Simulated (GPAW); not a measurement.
# Se K-edge XANES of Se (Selenium, P3_221)

What does one-electron theory with a core hole give for the Se K edge of Se (Selenium, P3_221)?

Method: X-ray absorption from dipole matrix elements to empty bands, plane-wave PAW LDA, in GPAW 26.7.0.

## (1) The structure

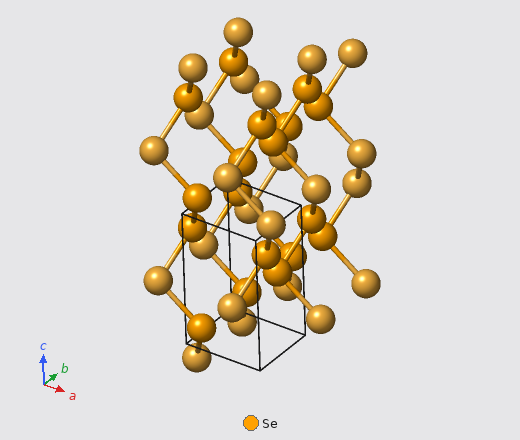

The cell as given, slightly off an axis (selenium orange). 1×2×2 cells are drawn. Some periodic images of atoms are drawn too.

Structure file:

```
Se
1.0
     4.35517    0.00000    0.00000
    -2.17759    3.77169    0.00000
     0.00000    0.00000    4.94945
Se
3
Direct
  0.78300 0.78300 0.50000
  0.00000 0.21700 0.83333
  0.21700 0.00000 0.16667
```

## (2) The field without a hole

The ground state comes first: it tells whether the system has a gap, which decides how the excited electron is treated.

scf.py

```python
import numpy as np
from ase import Atoms
from ase.parallel import parprint, paropen
from gpaw import GPAW, PW, FermiDirac, Mixer, MixerDif, setup_paths
from gpaw.test import gen
setup_paths.insert(0, '.')
gen('Se', name='nch1s', xcname='LDA', corehole=(1, 0, 0), write_xml=True)
from gpaw.mpi import world
world.barrier()

atoms = Atoms('Se3',
    cell=[[4.35517, 0, 0],
     [-2.177585, 3.77168786, 0],
     [0, 0, 4.94945]],
    scaled_positions=[[0.783, 0.783, 0.5],
     [0, 0.217, 0.83333333],
     [0.217, 0, 0.16666667]],
    pbc=True)
atoms.calc = calc = GPAW(legacy_gpaw=True, mode=PW(430), xc='LDA', setups={0: 'nch1s'},
    kpts={'size': (7, 7, 5), 'gamma': True}, occupations=FermiDirac(0.05),
    charge=0, mixer=Mixer(0.1, 5, 50), maxiter=150,
    convergence={'density': 0.0001}, txt='scf.txt')
energy = atoms.get_potential_energy() + calc.get_reference_energy()
ef = calc.get_fermi_level()
out = dict(energy=energy, fermi=ef, forces=atoms.get_forces().tolist())
parprint(f'all-electron energy {energy:.4f} eV, Fermi level {ef:.4f} eV')
ev = np.array([[calc.get_eigenvalues(k, s) for k in range(len(calc.get_ibz_k_points()))] for s in range(calc.get_number_of_spins())])
out['homo'], out['lumo'], out['counts'] = ev[ev < ef].max(), ev[ev > ef].min(), sorted(set((ev < ef).sum((0, 2)).tolist()))
out['filled'] = (ev[:, 0] < ef).sum(1).tolist()
import json
with paropen('out.json', 'w') as f:
    json.dump(out, f)
```

The run is started by

```console
$ OMP_NUM_THREADS=1 mpirun -n 4 gpaw python scf.py
```

Numbers of over 12 decimals in the logs are rounded to 6 here.

Log:

```text
Input parameters:
  convergence: {density: 0.0001}
  kpts: {gamma: True,
         size: (7, 7, 5)}
  maxiter: 150
  mixer: {backend: pulay,
          beta: 0.1,
          method: separate,
          nmaxold: 5,
          weight: 50}
  mode: {ecut: 430.0,
         name: pw}
  occupations: {fixmagmom: False,
                name: fermi-dirac,
                width: 0.05}
  setups: {0: nch1s}

Initialize ...

[... PAW data sets ...]

Reference energy: -198051.520916  # eV

Spin-paired calculation

[... convergence settings ...]
Symmetries present (total): 1
  [... symmetry matrices ...]

245 k-points: 7 x 7 x 5 Monkhorst-Pack grid
123 k-points in the irreducible part of the Brillouin zone
       k-points in crystal coordinates                weights
   0:     0.00000000    0.00000000    0.00000000          1/245
   1:     0.00000000    0.00000000    0.20000000          2/245
   2:     0.00000000    0.00000000    0.40000000          2/245
   3:     0.00000000    0.14285714   -0.40000000          2/245
   4:     0.00000000    0.14285714   -0.20000000          2/245
   5:     0.00000000    0.14285714    0.00000000          2/245
   6:     0.00000000    0.14285714    0.20000000          2/245
   7:     0.00000000    0.14285714    0.40000000          2/245
   8:     0.00000000    0.28571429   -0.40000000          2/245
   9:     0.00000000    0.28571429   -0.20000000          2/245
          ...
 122:     0.42857143    0.42857143    0.40000000          2/245

Wave functions: Plane wave expansion
  Cutoff energy: 430.000 eV
  Number of coefficients (min, max): 1630, 1678
  Pulay-stress correction: 0.000000 eV/Ang^3 (de/decut=0.000000)
  Using FFTW library
  Wavefunction extrapolation:
    Improved wavefunction reuse through dual PAW basis

Occupation numbers: Fermi-Dirac:
  width: 0.0500  # eV

Eigensolver
   Davidson(niter=2)

Densities:
  Coarse grid: 21*21*24 grid
  Fine grid: 42*42*48 grid
  Total Charge: 0.000000

Density mixing:
  Method: separate
  Backend: pulay
  Linear mixing parameter: 0.1
  old densities: 5
  Width of damping distribution: 1.1
  Damping of long wavelength oscillations: 50

[... Hamiltonian set-up ...]
Number of atoms: 3
Number of atomic orbitals: 12
Number of bands in calculation: 12
Number of valence electrons: 18
Bands to converge: occupied

... initialized

Initializing position-dependent things.

Density initialized from atomic densities
Creating initial wave functions:
  12 bands from LCAO basis set

       Se
              Se

          Se

Atomic positions and initial magnetic moments

Positions:
   0 Se     1.705049    2.953232    2.474725    ( 0.0000,  0.0000,  0.0000)
   1 Se    -0.472536    0.818456    4.124542    ( 0.0000,  0.0000,  0.0000)
   2 Se     0.945072    0.000000    0.824908    ( 0.0000,  0.0000,  0.0000)

Unit cell:
           periodic     x           y           z      points  spacing
  1. axis:    yes    4.355170    0.000000    0.000000    21     0.1796
  2. axis:    yes   -2.177585    3.771688    0.000000    21     0.1796
  3. axis:    yes    0.000000    0.000000    4.949450    24     0.2062

  Lengths:   4.355170   4.355170   4.949450
  Angles:   90.000000  90.000000 120.000000

Effective grid spacing dv^(1/3) = 0.1973

iter:   1   -12.327140
iter:   2   -12.318584   -1.82  -1.11
iter:   3   -12.236668   -2.35  -1.17
iter:   4   -12.232547   -2.83  -1.61
iter:   5   -12.228621c  -3.42  -2.11
iter:   6   -12.228791c  -3.94  -2.46
iter:   7   -12.228134c  -4.06  -2.46
iter:   8   -12.228137c  -4.71  -3.37
iter:   9   -12.228140c  -5.11  -3.59
iter:  10   -12.228140c  -5.48  -3.56
iter:  11   -12.228142c  -5.79  -3.63
iter:  12   -12.228140c  -6.17  -3.62
iter:  13   -12.228143c  -6.44  -3.66
iter:  14   -12.228140c  -6.45  -3.58
iter:  15   -12.228141c  -6.87  -3.89
iter:  16   -12.228141c  -6.90  -3.76
iter:  17   -12.228141c  -7.47c -3.77
iter:  18   -12.228141c  -7.58c -3.80
iter:  19   -12.228141c  -7.53c -3.80
iter:  20   -12.228141c  -8.12c -3.85
iter:  21   -12.228140c  -7.51c -3.90
iter:  22   -12.228140c  -8.94c -4.72c

Converged after 22 iterations.

Dipole moment: (0.000000, 0.000000, -0.000000) |e|*Ang

Energy contributions relative to reference atoms: (reference = -198051.520916)

Kinetic:        +23.030264
Potential:      -21.830851
External:        +0.000000
XC:             -13.303514
Entropy (-ST):   -0.000000
Local:           -0.124039
SIC:             +0.000000
--------------------------
Free energy:    -12.228140
Extrapolated:   -12.228140

Showing only first 2 kpts
 Kpt  Band  Eigenvalues  Occupancy
  0     7      2.10411    2.00000
  0     8      3.89794    2.00000
  0     9      6.24066    0.00000
  0    10      6.24066    0.00000

  1     7      2.42487    2.00000
  1     8      3.57376    2.00000
  1     9      5.91826    0.00000
  1    10      5.92300    0.00000

Fermi level: 4.87663

Gap: 1.332 eV
Transition (v -> c):
  (s=0, k=88, n=8, [0.43, -0.43, -0.40]) -> (s=0, k=2, n=9, [0.00, 0.00, 0.40])
Direct/indirect transitions are different
Direct gap: 1.496 eV
Transition at: (s=0, k=83, n=8, [0.29, 0.43, -0.40])

Forces in eV/Ang:
  0 Se   -0.47471   -0.82223   -0.00000
  1 Se   -0.47472    0.82223    0.00000
  2 Se    0.94943   -0.00000   -0.00000
Scalar-relativistic atomic LDA calculation for Se (Selenium, Z=34)
Core hole in 1s state (1s occupation: 2.0)
600 radial gridpoints.
|------------------------------------------------|
|------------------------------------------------|
[... the atom generator's iteration count ...]

Energy contributions:
-------------------------
Kinetic:    +2473.673807
XC:           -84.568572
Potential:  -4815.191637
-------------------------
Total:      -2426.086403

state      eigenvalue         ekin         rmax
-----------------------------------------------
1s^2.0 :  -458.454063   585.610500        0.029
2s^2.0 :   -58.944272   113.958427        0.165
2p^6.0 :   -51.926385   111.024402        0.132
3s^2.0 :    -7.811225    26.858720        0.503
3p^6.0 :    -5.612216    24.321149        0.500
3d^10.0:    -1.962010    19.216000        0.451
4s^2.0 :    -0.642093     3.714776        1.502
4p^4.0 :    -0.244602     2.288913        1.798
-----------------------------------------------
(units: Bohr and Hartree)

Generating PAW setup
Kinetic energy of the core from tauc = 2487.595922
Cutoffs:
rc(s)=1.600
rc(p)=1.900
rc(d)=1.600
rc(vbar)=1.440
rc(comp)=1.600
rc(nct)=1.900

Kinetic energy of the core states: 2457.088603
Charge: 0.0
Core electrons: 28.0
Valence electrons: 6.0
Pseudo-core charge: 1.089569
Shape function alpha=3.906
Pseudo-electron charge 7.390631
state    eigenvalue         norm
--------------------------------
4s(2) :    -0.642093     1.095786
*s    :     0.357907
4p(4) :    -0.244602     1.027373
*p    :     0.755398
*d    :     0.000000
--------------------------------

Diagonalizing with gridspacing h=0.050

state   all-electron     PAW
-------------------------------
4s:      -0.642093    -0.642657
4p:      -0.244602    -0.244988
*d:                    0.040490
*f:                    0.073581
-------------------------------
all-electron energy -198063.7491 eV, Fermi level 4.8766 eV
```

It took 15 s on 4 MPI ranks of Arm Neoverse V2, shared host; peak memory 0.18 GiB; 61 s of CPU time.

The mesh shows a gap of 1.33 eV, so the hole is first treated in a charged cell, without the excited electron.

## (3) Spectrum without a core hole, Se atom 1

Without a hole the spectrum is the empty density of states of the right symmetry on the absorber, weighted by matrix elements. It needs only the small cell and serves as the baseline. The data set with a hole of occupation 0 only carries the core orbital.

The absorber has 2 Se at 2.32 Å (bent, 105°, site symmetry 2).

xas.py

```python
import numpy as np
from ase import Atoms
from ase.parallel import parprint, paropen
from gpaw import GPAW, PW, FermiDirac, Mixer, MixerDif, setup_paths
from gpaw.test import gen
setup_paths.insert(0, '.')
gen('Se', name='nch1s', xcname='LDA', corehole=(1, 0, 0), write_xml=True)
from gpaw.mpi import world
world.barrier()

atoms = Atoms('Se3',
    cell=[[4.35517, 0, 0],
     [-2.177585, 3.77168786, 0],
     [0, 0, 4.94945]],
    scaled_positions=[[0.783, 0.783, 0.5],
     [0, 0.217, 0.83333333],
     [0.217, 0, 0.16666667]],
    pbc=True)
atoms.calc = calc = GPAW(legacy_gpaw=True, mode=PW(430), xc='LDA', setups={0: 'nch1s'},
    kpts={'size': (7, 7, 5), 'gamma': True}, occupations=FermiDirac(0.02),
    charge=0, mixer=Mixer(0.1, 5, 50), maxiter=150,
    convergence={'density': 0.0001}, txt='scf.txt')
energy = atoms.get_potential_energy() + calc.get_reference_energy()
ef = calc.get_fermi_level()
out = dict(energy=energy, fermi=ef, forces=atoms.get_forces().tolist())
parprint(f'all-electron energy {energy:.4f} eV, Fermi level {ef:.4f} eV')
ev = np.array([[calc.get_eigenvalues(k, s) for k in range(len(calc.get_ibz_k_points()))] for s in range(calc.get_number_of_spins())])
out['homo'], out['lumo'], out['counts'] = ev[ev < ef].max(), ev[ev > ef].min(), sorted(set((ev < ef).sum((0, 2)).tolist()))
out['filled'] = (ev[:, 0] < ef).sum(1).tolist()

from ase.units import Ha
from gpaw.xas import dipole_matrix_elements
nb = int(calc.get_number_of_electrons() / 2) + 52
top, nb = nb, nb + 8 + nb // 12
nscf = calc.fixed_density(kpts={'size': (5, 5, 4), 'gamma': True}, nbands=nb,
    convergence={'bands': top, 'eigenstates': 1e-5}, maxiter=60, txt='nscf.txt')
cell = atoms.cell.array
ops = [cell.T @ U.T @ np.linalg.inv(cell.T) for U in nscf.wfs.kd.symmetry.op_scc]
filled = [9]  # bands filled in the ground state, by spin
E = np.arange(-25, 34, 0.1)
fwhm = np.interp(E, [4, 25], [2.33, 3.5])
Y, X, zero, highest = 0, 0, 1e9, 1e9
for spin in range(nscf.get_number_of_spins()):
    wfs = nscf.wfs
    A = dipole_matrix_elements(wfs.setups[0])
    eps = np.zeros((wfs.kd.nibzkpts, nb))
    d = np.zeros((3, A.shape[1], wfs.kd.nibzkpts, nb), complex)
    for kpt in wfs.kpt_u:
        if kpt.s == spin and 0 in kpt.P_ani:
            eps[kpt.k] = kpt.eps_n * Ha
            d[:, :, kpt.k] = (kpt.weight * wfs.nspins / 2) ** 0.5 * np.inner(A, kpt.P_ani[0])
    world.sum(eps)
    world.sum(d)
    T = np.einsum('amkn,bmkn->abkn', d, d.conj()).real
    T = sum(np.einsum('ai,ijkn,bj->abkn', R, T, R) for R in ops) / len(ops)
    empty = np.ones_like(eps, bool) & (np.arange(nb) >= filled[spin])
    zero, highest = min(zero, eps[empty].min()), min(highest, eps[:, top - 1].min())
    lines = [(eps, T, empty)] if spin == 0 else lines + [(eps, T, empty)]
for eps, T, empty in lines:
    f = np.einsum('aakn->akn', T).reshape(3, -1)
    x = eps.ravel() - zero
    w = np.interp(x, E, fwhm) / 2.35482
    g = np.exp(-0.5 * ((E[:, None] - x) / w) ** 2) / (w * (2 * np.pi) ** 0.5)
    Y = Y + (f * empty.ravel()) @ g.T
    X = X + (f * ~empty.ravel()) @ g.T
out.update(E=E.round(2).tolist(), xas=Y.tolist(), xes=X.tolist(), zero=zero, valid=highest - zero, nk=len(eps), nb=nb)
for i in range(0, len(E), 10):
    parprint(f'{E[i]:7.2f}', *(f'{v:10.3e}' for v in Y[:, i]))
import json
with paropen('out.json', 'w') as f:
    json.dump(out, f)
```

The run is started by

```console
$ OMP_NUM_THREADS=1 mpirun -n 4 gpaw python xas.py
```

Log:

```text
Input parameters:
  convergence: {density: 0.0001}
  kpts: {gamma: True,
         size: (7, 7, 5)}
  maxiter: 150
  mixer: {backend: pulay,
          beta: 0.1,
          method: separate,
          nmaxold: 5,
          weight: 50}
  mode: {ecut: 430.0,
         name: pw}
  occupations: {fixmagmom: False,
                name: fermi-dirac,
                width: 0.02}
  setups: {0: nch1s}

Initialize ...

[...]
*p    :     0.755398
*d    :     0.000000
--------------------------------

Diagonalizing with gridspacing h=0.050

state   all-electron     PAW
-------------------------------
4s:      -0.642093    -0.642657
4p:      -0.244602    -0.244988
*d:                    0.040490
*f:                    0.073581
-------------------------------
all-electron energy -198063.7491 eV, Fermi level 4.8346 eV
[...]
32.00  8.297e-08  8.209e-08  9.013e-08
  33.00  8.507e-08  8.537e-08  9.289e-08
[key lines of the parts left out:]
Converged after 22 iterations.
Dipole moment: (0.000000, 0.000000, -0.000000) |e|*Ang
Free energy:    -12.228140
Fermi level: 4.83459
```

Run time: 32 s. Hardware: 4 MPI ranks; peak memory 0.25 GiB.

The Se K spectrum, Se atom 1, no core hole (energy from the lowest empty level; intensity scaled to a mean of 1 over the first 20 eV; polarised curves are means over the symmetry-equivalent atoms):

| E (eV) | isotropic | ε ⊥ c | ε ∥ c |
| --- | --- | --- | --- |
| -2.0 | 0.05 | 0.06 | 0.03 |
| -0.5 | 0.86 | 0.91 | 0.76 |
| 1.0 | 2.57 | 2.28 | 3.16 |
| 2.5 | 1.81 | 1.46 | 2.51 |
| 4.0 | 0.54 | 0.49 | 0.65 |
| 5.5 | 0.65 | 0.60 | 0.74 |
| 7.0 | 0.81 | 0.77 | 0.89 |
| 8.5 | 0.80 | 0.83 | 0.75 |
| 10.0 | 0.81 | 0.85 | 0.73 |
| 11.5 | 0.89 | 0.93 | 0.80 |
| 13.0 | 0.88 | 0.90 | 0.85 |
| 14.5 | 0.87 | 0.86 | 0.89 |
| 16.0 | 0.83 | 0.85 | 0.81 |
| 17.5 | 0.80 | 0.81 | 0.78 |
| 19.0 | 0.77 | 0.78 | 0.76 |
| 20.5 | 0.79 | 0.81 | 0.76 |
| 22.0 | 0.82 | 0.83 | 0.80 |
| 23.5 | 0.81 | 0.80 | 0.82 |
| 25.0 | 0.82 | 0.81 | 0.84 |
| 26.5 | 0.83 | 0.83 | 0.82 |
| 28.0 | 0.81 | 0.83 | 0.77 |
| 29.5 | 0.76 | 0.78 | 0.73 |
| 31.0 | 0.75 | 0.74 | 0.76 |

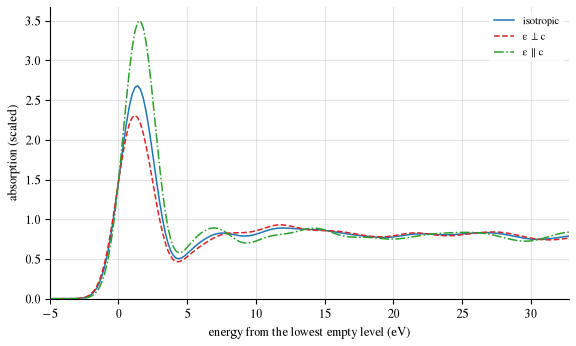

The Se K edge, Se atom 1, no core hole: main maxima at 1.4, 12.0 and 26.6 eV.

Main maxima below 30 eV (height): 1.4 eV (2.68), 12.0 eV (0.89) and 26.6 eV (0.83). A K edge sees empty p states on the absorber.

The same matrix elements for filled bands give the Se K emission of Se atom 1 (ground-state approximation; energy from the lowest empty level, largest value 1):

| E (eV) | emission |
| --- | --- |
| -24.0 | 0.00 |
| -22.5 | 0.00 |
| -21.0 | 0.00 |
| -19.5 | 0.00 |
| -18.0 | 0.01 |
| -16.5 | 0.03 |
| -15.0 | 0.03 |
| -13.5 | 0.03 |
| -12.0 | 0.03 |
| -10.5 | 0.01 |
| -9.0 | 0.03 |
| -7.5 | 0.37 |
| -6.0 | 0.83 |
| -4.5 | 0.80 |
| -3.0 | 0.99 |
| -1.5 | 0.65 |
| 0.0 | 0.10 |
| 1.5 | 0.00 |
| 3.0 | 0.00 |

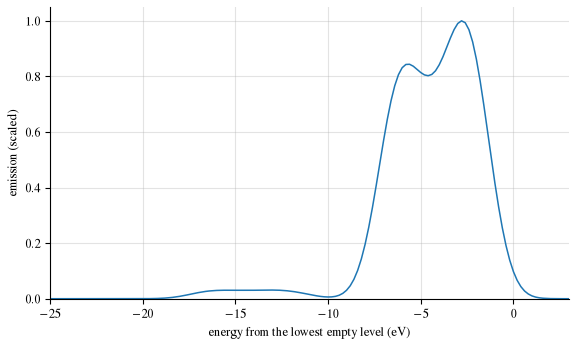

X-ray emission from the filled bands.

Emission maxima: -2.8 eV (1.00).

## (4) Supercell without a hole, the energy reference

The photon energy needs a difference of total energies, so the cell and mesh of the coming hole run are first run without a hole.

Edit scf.py of step 2 so:

```diff
@@ -10,12 +10,18 @@
 
-atoms = Atoms('Se3',
-    cell=[[4.35517, 0, 0],
-     [-2.177585, 3.77168786, 0],
-     [0, 0, 4.94945]],
-    scaled_positions=[[0.783, 0.783, 0.5],
-     [0, 0.217, 0.83333333],
-     [0.217, 0, 0.16666667]],
+atoms = Atoms('Se9',
+    cell=[[-4.35517, 0, 4.94945],
+     [2.177585, 3.77168786, 4.94945],
+     [-2.177585, 3.77168786, -4.94945]],
+    scaled_positions=[[0.90566667, 0.68866667, 0.09433333],
+     [0.239, 0.022, 0.761],
+     [0.57233333, 0.35533333, 0.42766667],
+     [0.35011111, 0.35011111, 0.86688889],
+     [0.68344444, 0.68344444, 0.53355556],
+     [0.01677778, 0.01677778, 0.20022222],
+     [0.91088889, 0.12788889, 0.87211111],
+     [0.24422222, 0.46122222, 0.53877778],
+     [0.57755556, 0.79455556, 0.20544444]],
     pbc=True)
 atoms.calc = calc = GPAW(legacy_gpaw=True, mode=PW(430), xc='LDA', setups={0: 'nch1s'},
-    kpts={'size': (7, 7, 5), 'gamma': True}, occupations=FermiDirac(0.05),
+    kpts={'size': (3, 3, 3), 'gamma': True}, occupations=FermiDirac(0.02),
     charge=0, mixer=Mixer(0.1, 5, 50), maxiter=150,
```

The run is started by

```console
$ OMP_NUM_THREADS=1 mpirun -n 4 gpaw python scf.py
```

Log:

```text
Input parameters:
  convergence: {density: 0.0001}
  kpts: {gamma: True,
         size: (3, 3, 3)}
  maxiter: 150
  mixer: {backend: pulay,
          beta: 0.1,
          method: separate,
          nmaxold: 5,
          weight: 50}
  mode: {ecut: 430.0,
         name: pw}
  occupations: {fixmagmom: False,
                name: fermi-dirac,
                width: 0.02}
  setups: {0: nch1s}

Initialize ...

[...]
4s(2) :    -0.642093     1.095786
*s    :     0.357907
4p(4) :    -0.244602     1.027373
*p    :     0.755398
*d    :     0.000000
--------------------------------

Diagonalizing with gridspacing h=0.050

state   all-electron     PAW
-------------------------------
4s:      -0.642093    -0.642657
4p:      -0.244602    -0.244988
*d:                    0.040490
*f:                    0.073581
-------------------------------
all-electron energy -594191.2463 eV, Fermi level 4.8734 eV
[key lines of the parts left out:]
Converged after 20 iterations.
Dipole moment: (-12.417953, -11.353967, -6.073864) |e|*Ang
Free energy:    -36.683584
Fermi level: 4.87343
```

The job ended after 15 s (4 MPI ranks; peak memory 0.23 GiB).

Reference energy: -594191.246 eV with the cores included.

[end of part 1 of 3]

[Banner, clock and machine lines of the logs are left out without a mark of their own.]

[Logs are printed without paths, hosts, clocks, repeated set-up lines and the standing remarks that a program may print on its own settings, such as how far it seeks lower states.]

[Hosts, paths, dates, database ids (printed as entryN), source tags and the programs' standing remarks are cut or masked in the printed files.]

[Lists of maxima count a maximum above −3 eV only where it reaches 4 % of the highest in the window and stands out from its surroundings by 2 % of it (1.5 % where it reaches 55 %); shoulders and weaker maxima are passed over, and of the rest the first, up to two pre-edge ones and the few strongest are named.]
